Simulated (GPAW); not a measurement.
# 1T-ZrSSe monolayer: simulated STM images

Wanted: filled- and empty-state images of 1T-ZrSSe monolayer, with its work function.

Method: GPAW, PAW setups; layer in a repeated cell with vacuum, relaxation of atoms and in-plane cell, in the first sound run; inputs show where later runs differ, in GPAW 26.7.0.

## (1) Set-up

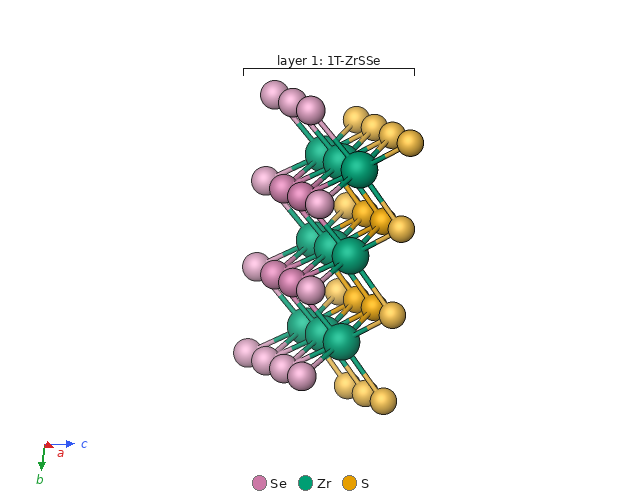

The cell as given, from the side, with the c axis across the page (selenium pink, zirconium teal, sulfur orange). 2×2×1 cells are drawn. Some periodic images of atoms are drawn too.

The cell holds 3 atoms: 1 Se, 1 Zr and 1 S. Cell: a = 3.740 Å, b = 3.740 Å, c = 19.302 Å, α = 90.0°, β = 90.0°, γ = 120.0°. Vacuum lies along c.

## (2) Relaxing the atoms

Forces are removed first; all later runs use this geometry.

The input, run.py:

```python
import json
import numpy as np
from ase import Atoms
from ase.filters import FrechetCellFilter
from ase.optimize import BFGS
from gpaw import GPAW, PW

slab = Atoms(
    ['Se', 'Zr', 'S'],
    positions=[
        [1.87000, 1.07965, 8.00000],
        [0.00000, 0.00000, 9.77468],
        [-0.00000, 2.15929, 11.30226]],
    cell=[[3.74, 0.0, 0.0], [-1.87, 3.23894, 0.0], [0.0, 0.0, 19.3023]],
    pbc=[True, True, True])

slab.calc = GPAW(mode=PW(600), xc='PBE', kpts={'size': (9, 9, 1), 'gamma': True},
                 occupations={'name': 'fermi-dirac', 'width': 0.05}, nbands='160%',
                 convergence={'density': 1e-05}, maxiter=200,
                 symmetry={'tolerance': 1e-3}, txt='slab.txt')
result = {}
# The in-plane cell is free; stress needs a cell that repeats along all three vectors
path = []
opt = BFGS(FrechetCellFilter(slab, mask=[1, 1, 0, 0, 0, 1]), maxstep=0.2)
opt.attach(lambda: path.append((slab.get_potential_energy(), slab.positions.tolist(), slab.get_forces().tolist())))
result['relaxed'] = bool(opt.run(fmax=0.02, steps=45))
result['path'] = path
result['cell'] = slab.cell.tolist()
print('in-plane lattice', slab.cell.cellpar().round(4)[[0, 1, 5]])
energy = slab.get_potential_energy()
fermi = slab.calc.get_fermi_level()
v = slab.calc.get_electrostatic_potential().mean((0, 1)) - fermi
n = slab.calc.get_pseudo_density().mean((0, 1))
L = slab.cell[2, 2]
z = np.arange(len(v)) * L / len(v)
low, high = slab.positions[:, 2].min(), slab.positions[:, 2].max()
below, above = np.interp([low - 5.8, high + 5.8], z, v)
slopes = [np.interp(x, z, np.gradient(v, z)) for x in (low - 5.8, high + 5.8)]
eps = np.array([[slab.calc.get_eigenvalues(k, s) for k in range(len(slab.calc.get_ibz_k_points()))]
                for s in range(slab.calc.get_number_of_spins())]) - fermi
top, bottom = eps[eps < 0].max(), eps[eps > 0].min()
dipole = slab.get_dipole_moment()[2]
print(f'energy {energy:.4f} eV, Fermi level {fermi:.4f} eV, dipole {dipole:.5f} e A')
print(f'potential 5.8 A off the faces, from the Fermi level: lower {below:.4f} eV, upper {above:.4f} eV')
print(f'slope of the potential there: lower {slopes[0]:.5f}, upper {slopes[1]:.5f} eV/A')
print(f'nearest levels on the mesh: {top:.4f} and {bottom:.4f} eV')
print('magnetic moment', round(slab.get_magnetic_moment(), 3))
result.update(energy=energy, fermi=fermi, dipole=dipole, below=below, above=above, slopes=slopes, edges=[top, bottom],
              z=z.tolist(), v=v.tolist(), n=n.tolist(), positions=slab.positions.tolist(),
              forces=slab.get_forces(apply_constraint=False).tolist(), moments=slab.get_magnetic_moments().tolist())
json.dump(result, open('result.json', 'w'))
```

On the command line:

```
> OMP_NUM_THREADS=1 OPENBLAS_NUM_THREADS=1 python run.py
```

What it wrote:

```text
Step          Energy          fmax
BFGS:    0      -19.212322        1.341048
BFGS:    1      -19.270822        1.126309
BFGS:    2      -19.383940        0.382368
BFGS:    3      -19.388620        0.231582
BFGS:    4      -19.391831        0.165404
BFGS:    5      -19.400975        0.162229
BFGS:    6      -19.403206        0.086214
BFGS:    7      -19.403637        0.033752
BFGS:    8      -19.403659        0.020513
BFGS:    9      -19.403671        0.007228
in-plane lattice [  3.7367   3.7367 120.    ]
energy -19.4037 eV, Fermi level -2.0067 eV, dipole 0.00418 e A
potential 5.8 A off the faces, from the Fermi level: lower 5.5273 eV, upper 5.5124 eV
slope of the potential there: lower 0.00318, upper 0.00320 eV/A
nearest levels on the mesh: -0.3470 and 0.4049 eV
magnetic moment 0.0
```

Elapsed: 4.7 min, on 1 thread of Arm Neoverse V2, shared host; peak memory 0.37 GiB.

This step gave:

```yaml
dipole_along_the_normal: 0.004183 e·Å
levels_nearest_the_fermi_level_on_the_mesh: -0.3470, 0.4049 eV from the Fermi level
```

Table of electrostatic potential energy of an electron (without an applied field's), less the Fermi level, planar mean by z:

```
z (Å)  electrostatic potential energy of an electron (without an applied field's), less the Fermi level, planar mean (eV)
    0                                                                                                                5.52
    1                                                                                                                5.52
    2                                                                                                                5.53
    3                                                                                                                5.53
    4                                                                                                                5.53
    5                                                                                                                5.53
    6                                                                                                                5.47
    7                                                                                                                4.15
    8                                                                                                               -13.1
    9                                                                                                               -4.95
   10                                                                                                               -14.6
   11                                                                                                               -12.1
   12                                                                                                                2.74
   13                                                                                                                5.38
   14                                                                                                                5.50
   15                                                                                                                5.51
   16                                                                                                                5.51
   17                                                                                                                5.51
   18                                                                                                                5.52
   19                                                                                                                5.52
```

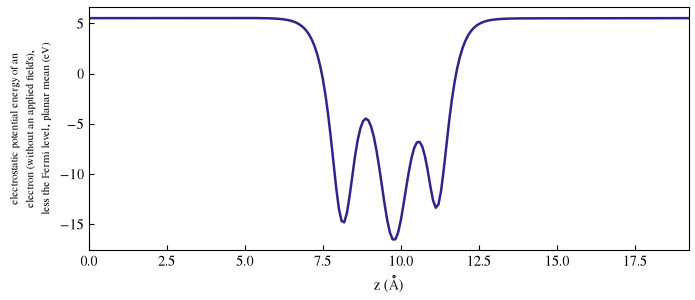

Electrostatic potential energy of an electron (without an applied field's), less the Fermi level, planar mean against z.

Pseudo valence density, planar mean against z:

| z (Å) | pseudo valence density, planar mean (e/Å³) |
| --- | --- |
| 4 | 8.1e-6 |
| 6 | 0.00341 |
| 8 | 0.228 |
| 10 | 0.768 |
| 12 | 0.140 |
| 14 | 2.8e-4 |
| 16 | 0 |

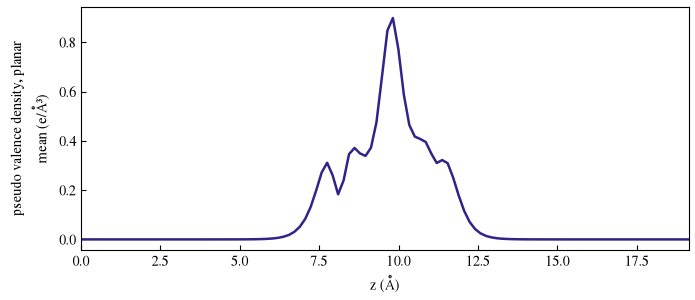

Pseudo valence density, planar mean against z.

The relaxation lowered the energy of the cell by 0.192 eV (energies extrapolated to zero smearing; the optimiser's log prints free energies). The largest force left on a free atom is 0.0072 eV/Å.

## (3) Plane waves, PBE

The work function is the vacuum plateau of the electrostatic potential less the Fermi level; a dipole layer lets the two faces have plateaus of their own.

This step: GPAW, PAW setups; slab in vacuum (GPAW 26.7.0).

The cell differs from the one that the last finished run ended in (c 19.302 → 19.025 Å).

The input, run.py:

```python
import json
import numpy as np
from ase import Atoms
from ase.dft.stm import STM
from gpaw import GPAW, PW

slab = Atoms(
    ['Se', 'Zr', 'S'],
    positions=[
        [1.86835, 1.07870, 8.00000],
        [-0.00000, -0.00000, 9.63753],
        [0.00000, 2.15739, 11.02499]],
    cell=[[3.73671, 0.0, 0.0], [-1.86835, 3.23609, 0.0], [0.0, 0.0, 19.025]],
    pbc=[True, True, False])

slab.calc = GPAW(mode=PW(400), xc='PBE', kpts={'size': (9, 9, 1), 'gamma': True},
                 occupations={'name': 'fermi-dirac', 'width': 0.05}, nbands='160%',
                 convergence={'density': 1e-05}, maxiter=200,
                 poissonsolver={'dipolelayer': 'xy'},
                 symmetry={'tolerance': 1e-3}, txt='slab.txt')
result = {}
energy = slab.get_potential_energy()
fermi = slab.calc.get_fermi_level()
v = slab.calc.get_electrostatic_potential().mean((0, 1)) - fermi
n = slab.calc.get_pseudo_density().mean((0, 1))
L = slab.cell[2, 2]
z = np.arange(len(v)) * L / len(v)
low, high = slab.positions[:, 2].min(), slab.positions[:, 2].max()
below, above = np.interp([low - 5.8, high + 5.8], z, v)
slopes = [np.interp(x, z, np.gradient(v, z)) for x in (low - 5.8, high + 5.8)]
eps = np.array([[slab.calc.get_eigenvalues(k, s) for k in range(len(slab.calc.get_ibz_k_points()))]
                for s in range(slab.calc.get_number_of_spins())]) - fermi
top, bottom = eps[eps < 0].max(), eps[eps > 0].min()
dipole = slab.get_dipole_moment()[2]
print(f'energy {energy:.4f} eV, Fermi level {fermi:.4f} eV, dipole {dipole:.5f} e A')
print(f'potential 5.8 A off the faces, from the Fermi level: lower {below:.4f} eV, upper {above:.4f} eV')
print(f'slope of the potential there: lower {slopes[0]:.5f}, upper {slopes[1]:.5f} eV/A')
print(f'nearest levels on the mesh: {top:.4f} and {bottom:.4f} eV')
print('magnetic moment', round(slab.get_magnetic_moment(), 3))
result.update(energy=energy, fermi=fermi, dipole=dipole, below=below, above=above, slopes=slopes, edges=[top, bottom],
              z=z.tolist(), v=v.tolist(), n=n.tolist(), positions=slab.positions.tolist(),
              forces=slab.get_forces(apply_constraint=False).tolist(), moments=slab.get_magnetic_moments().tolist())

# Images need the states of the whole zone, up to time reversal
slab.calc = slab.calc.fixed_density(symmetry={'point_group': False}, txt='states.txt', nbands='220%',
                                    convergence={'bands': 'CBM+0.8'})
stm = STM(slab)
result['stm'] = []
for bias in [-0.5, 0.5]:
    height = high + 3.5
    current = stm.get_averaged_current(bias, height)
    x, y, h = stm.scan(bias, current)
    i, f = divmod(height / L * stm.ldos.shape[2], 1)
    I = abs((1 - f) * stm.ldos[:, :, int(i)] + f * stm.ldos[:, :, int(i) + 1])
    print(f'bias {bias} V: mean current at 3.5 A {current:.4e}, corrugation {np.ptp(h):.4f} A')
    result['stm'].append(dict(bias=bias, current=current, h=(h - high).tolist(), I=I.tolist()))
json.dump(result, open('result.json', 'w'))
```

What it wrote:

```text
energy -19.3168 eV, Fermi level -1.9567 eV, dipole 0.00313 e A
potential 5.8 A off the faces, from the Fermi level: lower 5.5440 eV, upper 5.4982 eV
slope of the potential there: lower -0.00003, upper 0.00002 eV/A
nearest levels on the mesh: -0.3465 and 0.4045 eV
magnetic moment 0.0
bias -0.5 V: mean current at 3.5 A 1.3489e-09, corrugation 14.7359 A
bias 0.5 V: mean current at 3.5 A 5.2412e-07, corrugation 0.8367 A
```

Run time: 63 s. Hardware: 1 thread; peak memory 0.34 GiB.

This step gave:

- dipole along the normal: 0.003129 e·Å
- levels nearest the Fermi level on the mesh: -0.3465, 0.4045 eV from the Fermi level
- upper work function: 5.498 eV
- lower work function: 5.544 eV
- corrugation 0.5: 0.8367 Å
- upper ionisation energy: 5.845 eV

Table of electrostatic potential energy of an electron (without an applied field's), less the Fermi level, planar mean by z:

| z (Å) | electrostatic potential energy of an electron (without an applied field's), less the Fermi level, planar mean (eV) |
| --- | --- |
| 0 | 5.52 |
| 1 | 5.54 |
| 2 | 5.54 |
| 3 | 5.54 |
| 4 | 5.54 |
| 5 | 5.54 |
| 6 | 5.44 |
| 7 | 3.42 |
| 8 | -14.7 |
| 9 | -6.40 |
| 10 | -12.0 |
| 11 | -13.3 |
| 12 | 3.69 |
| 13 | 5.42 |
| 14 | 5.49 |
| 15 | 5.50 |
| 16 | 5.50 |
| 17 | 5.50 |
| 18 | 5.50 |

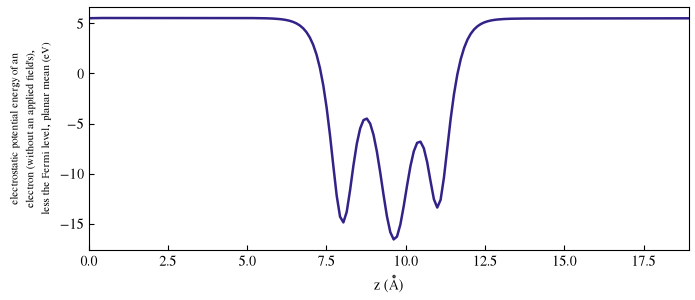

Electrostatic potential energy of an electron (without an applied field's), less the Fermi level, planar mean against z.

Table of pseudo valence density, planar mean by z:

```
z (Å)  pseudo valence density, planar mean (e/Å³)
    4                                      1.1e-5
    5                                      2.6e-4
    6                                     0.00538
    7                                       0.103
    8                                       0.196
    9                                       0.386
   10                                       0.628
   11                                       0.319
   12                                      0.0973
   13                                     0.00436
   14                                      1.8e-4
   15                                      7.6e-6
```

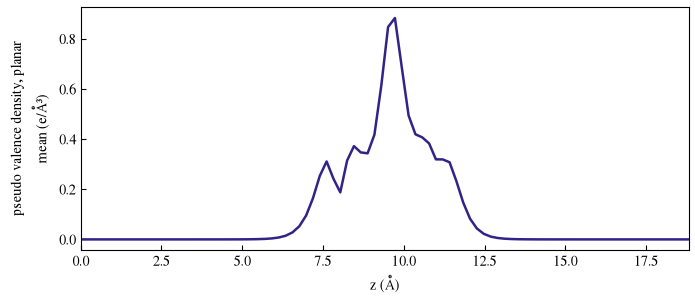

Pseudo valence density, planar mean, plotted against z.

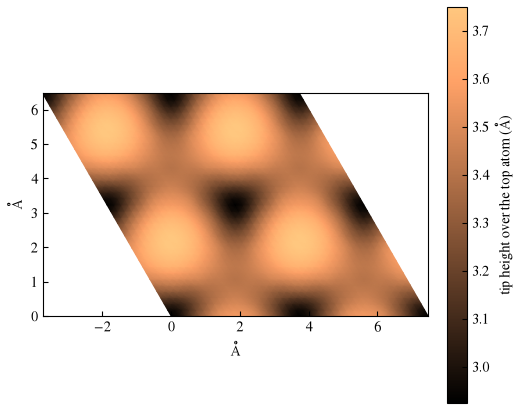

Tip height over the top atom over a1 and a2. Sample bias 0.5 V, constant current at the mean current 3.5 Å over the top atom. The cell is repeated, with its origin at the lower left corner.

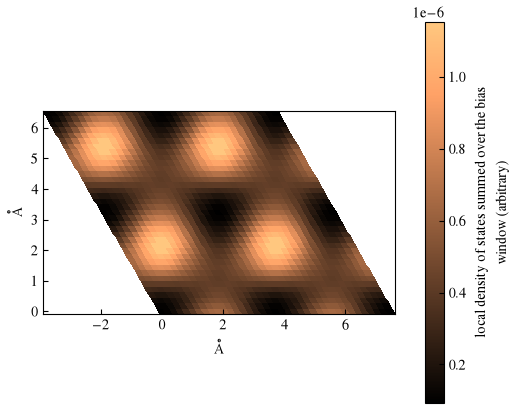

Local density of states summed over the bias window over a1 and a2. Sample bias 0.5 V, constant height 3.5 Å over the top atom. The cell is repeated, with its origin at the lower left corner.

The layer is gapped, so the Fermi level lies somewhere inside the gap, set by smearing and numerics, and these work functions are no property of the material; the band edges below the vacuum level are. The potential is flat to 2.9e-5 eV/Å where it is read, so the vacuum is wide enough. At -0.5 V the search found no usable constant-current contour near the set height, so the printed corrugation is no image; it is left out.

## (4) A changed run

One more run, with changed settings.

run.py: that of step 3 with these lines changed.

```diff
@@ -3,3 +3,2 @@
 from ase import Atoms
-from ase.dft.stm import STM
 from gpaw import GPAW, PW
@@ -15,5 +14,5 @@
 
-slab.calc = GPAW(mode=PW(400), xc='PBE', kpts={'size': (9, 9, 1), 'gamma': True},
+slab.calc = GPAW(mode=PW(400), xc='PBE', kpts={'size': (1, 1, 1), 'gamma': True},
                  occupations={'name': 'fermi-dirac', 'width': 0.05}, nbands='160%',
-                 convergence={'density': 1e-05}, maxiter=200,
+                 convergence={'density': 1e-05}, maxiter=100,
                  poissonsolver={'dipolelayer': 'xy'},
@@ -42,16 +41,2 @@
               forces=slab.get_forces(apply_constraint=False).tolist(), moments=slab.get_magnetic_moments().tolist())
-
-# Images need the states of the whole zone, up to time reversal
-slab.calc = slab.calc.fixed_density(symmetry={'point_group': False}, txt='states.txt', nbands='220%',
-                                    convergence={'bands': 'CBM+0.8'})
-stm = STM(slab)
-result['stm'] = []
-for bias in [-0.5, 0.5]:
-    height = high + 3.5
-    current = stm.get_averaged_current(bias, height)
-    x, y, h = stm.scan(bias, current)
-    i, f = divmod(height / L * stm.ldos.shape[2], 1)
-    I = abs((1 - f) * stm.ldos[:, :, int(i)] + f * stm.ldos[:, :, int(i) + 1])
-    print(f'bias {bias} V: mean current at 3.5 A {current:.4e}, corrugation {np.ptp(h):.4f} A')
-    result['stm'].append(dict(bias=bias, current=current, h=(h - high).tolist(), I=I.tolist()))
 json.dump(result, open('result.json', 'w'))
```

What it wrote:

```text
energy -12.7920 eV, Fermi level -1.7484 eV, dipole 0.04323 e A
potential 5.8 A off the faces, from the Fermi level: lower 5.8504 eV, upper 5.2042 eV
slope of the potential there: lower -0.00005, upper 0.00003 eV/A
nearest levels on the mesh: -0.5150 and 0.5145 eV
magnetic moment 0.0
```

Run time: 3.3 s. Hardware: 1 thread; peak memory 0.16 GiB.

The run finished. A setting was moved off its sound value on purpose, so it serves as a test and not as the result.

The fault put into the input: one k-point (kpts = [1, 1]).

Side by side:

```csv
quantity,this run,sound run,difference
dipole along the normal (e·Å),0.043231,0.0031294,0.0401
upper work function (eV),5.2042,5.4982,-0.294
lower work function (eV),5.8504,5.5440,0.306
upper ionisation energy (eV),5.7192,5.8448,-0.126
```

The two runs differ clearly in the upper work function: 5.20 eV against 5.50 eV.

## (5) Results

```
work function, upper and lower face (Fermi level placed in the gap by the smearing) : 5.498 and 5.544 eV
ionisation energy from the upper face (highest filled level on the mesh)            : 5.84 eV
electron affinity from the upper face (lowest empty Kohn-Sham level on the mesh)    : 5.09 eV
dipole along the normal                                                             : 0.00313 e Å
corrugation at 0.5 V                                                                : 0.837 Å
```

**Reading.** At 0.5 V the tip height varies by 0.84 Å over the cell. Negative sample bias images filled states, positive bias empty ones. The levels nearest the Fermi level on the mesh lie 0.751 eV apart, so the slab is gapped there: the smearing puts the Fermi level inside the gap, and from either face the ionisation energy is the work function plus 0.35 eV. Both are Kohn-Sham levels on the mesh, and semilocal gaps are too small, so the affinity tends to come out too large and the ionisation energy too small. The images are of Tersoff-Hamann type: an s-wave tip, no tip-sample forces, heights closer than in a microscope. Biases count from a Fermi level whose place in the gap is arbitrary, so only their reach past the band edges has a meaning. The layer's cell and atoms come from the relaxation; spin-orbit coupling and temperature are left out.

[Logs are printed without paths, hosts, clocks, repeated set-up lines and the standing remarks that a program may print on its own settings, such as how far it seeks lower states.]

[Hosts, paths, dates, database ids (printed as entryN), source tags and the programs' standing remarks are cut or masked in the printed files.]
